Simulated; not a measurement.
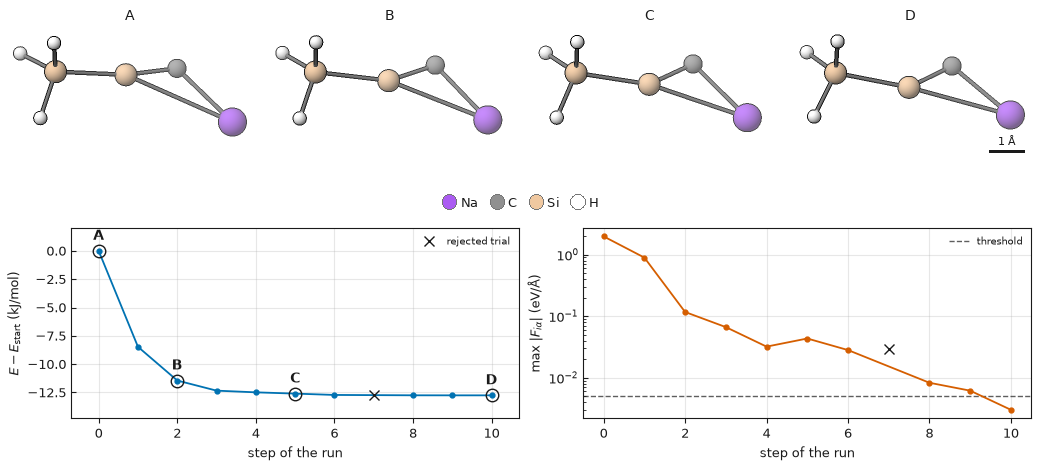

Frames of a relaxation of CH$_{3}$NaSi$_{2}$, marked on the history of the run. Style: ball-and-stick. Shown at a tilt.

Theory: RKS PBE0-D4/def2-TZVP. Settings: force threshold 0.005 eV/Å; at most 200 steps.

Describe the path.

The largest move after the best rigid fit is that of a Si atom, 0.40 Å. By element the largest moves are Si 0.40 Å, H 0.24 Å, Na 0.23 Å, C 0.16 Å. Near-neighbour distances that change, for instance: Na–Si 3.506 → 3.240 Å, Si–Si 2.261 → 2.332 Å, C–Si 1.704 → 1.676 Å, C–Na 2.259 → 2.233 Å. Bond angles that change, for instance: C–Si–Si 170.6° → 144.4°, Na–C–Si 123.8° → 111.2°, H–Si–H 106.5° → 109.3°. After 9 accepted moves (10 points after the start) the energy has fallen by 12.8 kJ/mol. The largest force component goes from 2 to 0.003 eV/Å. The line search rejected the trial step at point 7 of the run, counted from 0. From step 0 to 2: a Si atom moves most (0.20 Å), energy −11.4 kJ/mol. From step 2 to 5: a Si atom moves most (0.12 Å), energy −1.15 kJ/mol. From step 5 to 10: the Na atom moves most (0.14 Å), energy −0.15 kJ/mol.

```tsv
step	E − E(0), kJ/mol	largest force component, eV/Å	note
0	0.00	1.9791	
1	-8.47	0.8960	
2	-11.44	0.1171	
3	-12.34	0.0666	
4	-12.49	0.0321	
5	-12.60	0.0435	
6	-12.72	0.0282	
7	-12.71	0.0296	rejected
8	-12.75	0.0083	
9	-12.75	0.0062	
10	-12.75	0.0030
```

Time and hardware: the PBE0-D4/def2-TZVP relaxation behind this (7 atoms in its input) needed 43 s of wall time on 2 threads of Arm Neoverse V1. Launch command: `dft run in.yaml --threads 2 --pin off --events-out ev --progress --plain --max-ram 4352MiB`. The host was shared, so the time is rough. The program was a development build.
